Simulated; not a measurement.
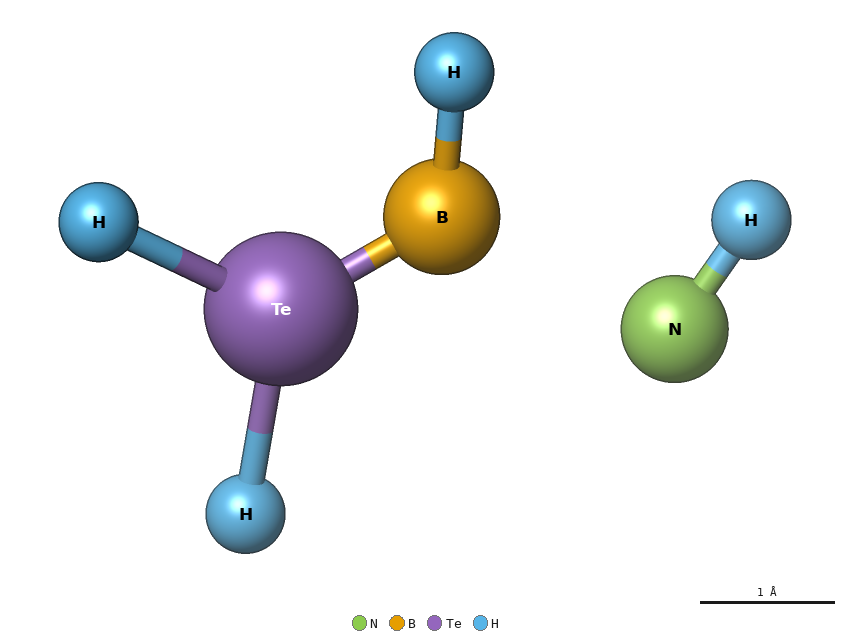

The structure as it stands in the input.

The calculation was set up as follows.

```yaml
crystal:
  periodic: [false, false, false]
  atoms:
    - {symbol: N, position_ang: [1.844173, -0.677805, -0.503096]}
    - {symbol: B, position_ang: [-0.110493, -0.122732, 0.247192]}
    - {symbol: Te, position_ang: [-0.894718, 0.817065, -0.406365]}
    - {symbol: H, position_ang: [-2.420847, 1.255666, 0.172131]}
    - {symbol: H, position_ang: [-0.453928, 1.628650, -1.821686]}
    - {symbol: H, position_ang: [-0.505300, -0.645284, 1.243303]}
    - {symbol: H, position_ang: [2.003108, -1.338819, 0.257298]}
basis:
  gaussian: {orbitals: def2-SVP}
hamiltonian: {xc: pbe, dispersion: d4}
relax: {f_tol: 0.03, max_steps: 250}
```

It was started with:

```sh
dft run in.yaml --threads 2 --pin off --events-out ev --progress --plain --max-ram 4352MiB
```

Result (its end):

```
878 factors; their error is unknown
mean field -9519.03693134 eV, -349.8181549918 hartree, gradient 4.6e-6 eV, S^2 0.000000; 1 other end points of the search recorded, 0 dependent functions left out
the calculation of the forces begins
reference -9519.03696642 eV, -349.8181562810 hartree; 20, 20 occupied and 54, 54 virtual orbitals, 878 factors
Total energy: -9519.15773130 eV, -349.8225943084 hartree
Atom 0 at     1.345756    -0.637915     0.143760 Å, force    -0.003503    -0.003142     0.000951 eV/Å
Atom 1 at     0.562725    -1.342097     0.821796 Å, force     0.004544     0.000783    -0.000227 eV/Å
Atom 2 at    -0.969679     1.684587    -0.292091 Å, force    -0.001714     0.001890    -0.002348 eV/Å
Atom 3 at    -2.120215     2.703595    -0.994066 Å, force     0.002082     0.002807     0.001106 eV/Å
Atom 4 at    -1.173826     0.609510    -1.563909 Å, force    -0.000825    -0.003860     0.000177 eV/Å
Atom 5 at    -0.183352    -2.009864     1.463742 Å, force     0.000424    -0.000736    -0.001103 eV/Å
Atom 6 at     2.000586    -0.091075    -0.390455 Å, force    -0.001009     0.002259     0.001444 eV/Å
Dipole moment:     0.099807    -0.061776    -0.047291 e Å
```

Timing: the run behind this (7 atoms in its input) needed 35 s of wall time on 2 threads of Arm Neoverse V1. The host was shared with other jobs. The program was a development build.
